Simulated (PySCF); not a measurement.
# OH (charge −1): what the fields show

```xyz
2

H     0.0000    0.0000   -0.9050
O     0.0000    0.0000    0.0570
```

Theory: PySCF, PBE0/def2-TZVPPD, non-relativistic Hamiltonian with scalar-relativistic core potentials where named, at a bond length of 0.962 Å.

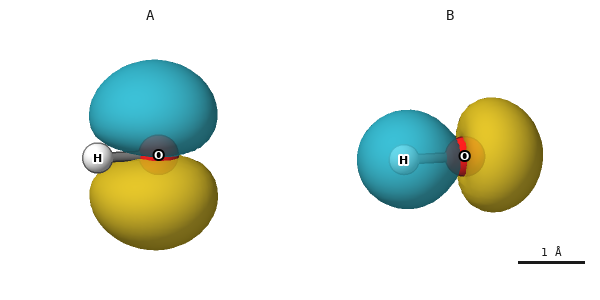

Figure 1. Two frontier orbitals, each drawn at the value that holds 80 % of its norm (yellow and cyan are the two phases), in no order; of a degenerate pair one member is drawn.

Name the orbitals and rank them from lowest to highest energy.

Answer. Orbital B: σ, occupied, −2.99 eV; mainly on O (75 %).
Orbital A: π, occupied, 0.78 eV; mainly on O (95 %).

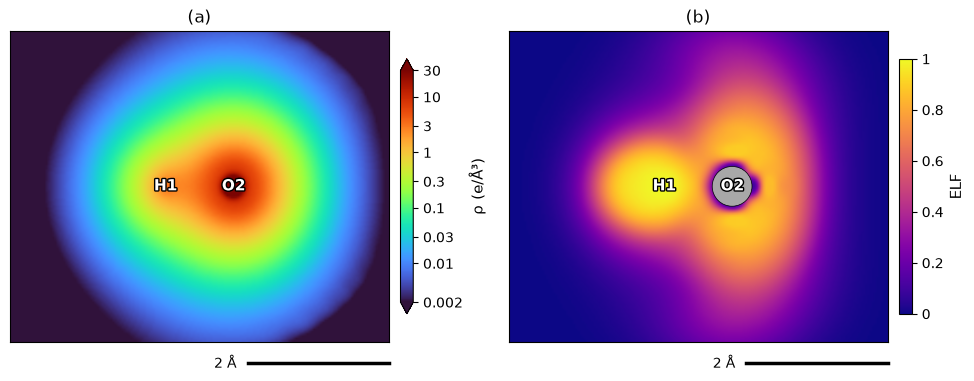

Figure 2. (a) total electron density; (b) electron localisation function on a plane that holds the molecular axis. Grey discs cover the atomic cores in the ELF map.

Interpret the plot.

Answer. The plane passes through H and O nuclei.
O–H (0.96 Å): ρ at the midpoint is about 3.6 e/Å³; the ELF climbs to about 1 towards the hydrogen, as it does in any bond to H: a covalent bond by its length.
The ELF also peaks beside O2, away from the bonds: lone-pair regions.
